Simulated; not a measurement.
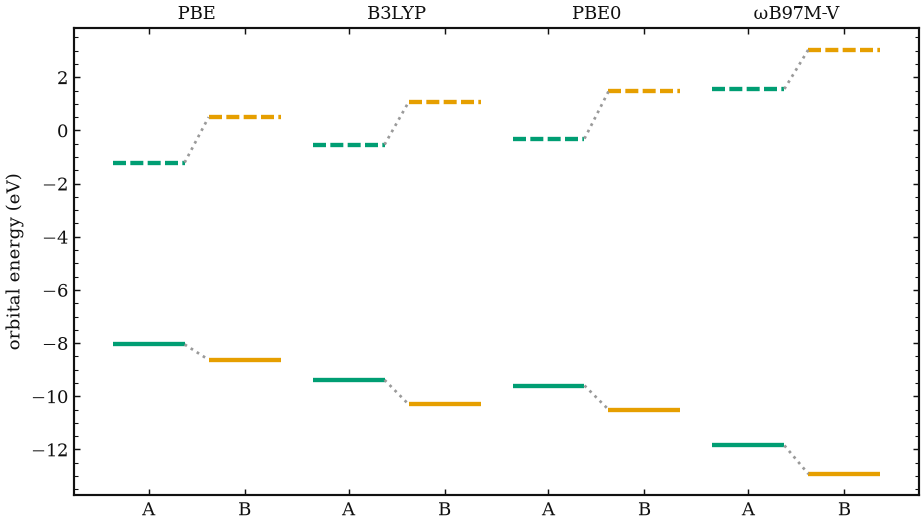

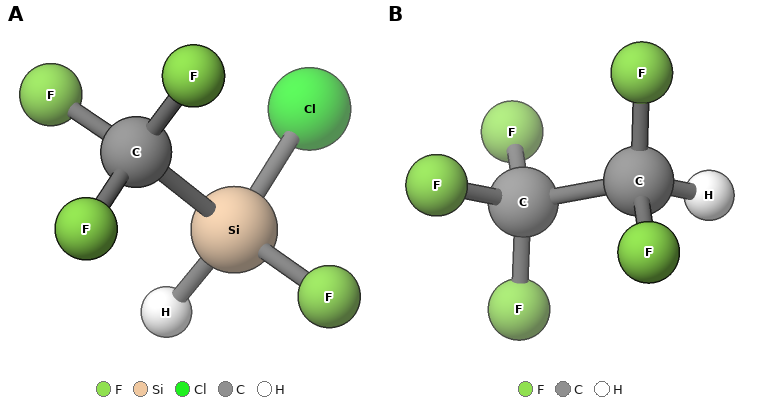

One change: A, CHClF₄Si (SMILES F[Si@H](Cl)C(F)(F)F), becomes B, C₂HF₅ (SMILES FC(F)C(F)(F)F). SiHClF (bound through Si) on C is replaced by CHF₂ (bound through C). HOMO (solid) and LUMO (dashed) computed in def2-TZVPP at PBE0-D4/def2-TZVP geometries, both minima by their frequencies, gas phase. Empty levels above zero depend strongly on the basis.

> What does the change do to HOMO and LUMO?

PBE: the HOMO falls by 0.58 eV, the LUMO rises by 1.71 eV, and the separation goes from 6.84 to 9.13 eV. B3LYP: the HOMO falls by 0.92 eV, the LUMO rises by 1.60 eV, and the separation goes from 8.85 to 11.37 eV. PBE0: the HOMO falls by 0.90 eV, the LUMO rises by 1.78 eV, and the separation goes from 9.29 to 11.96 eV. ωB97M-V: the HOMO falls by 1.07 eV, the LUMO rises by 1.48 eV, and the separation goes from 13.41 to 15.96 eV.

> Do the functionals agree on the effect?

They agree on the direction for both levels; the HOMO shift lies between −1.07 and −0.58 eV and the LUMO shift between 1.48 and 1.78 eV, while the separations themselves differ by up to 6.8 eV between functionals.
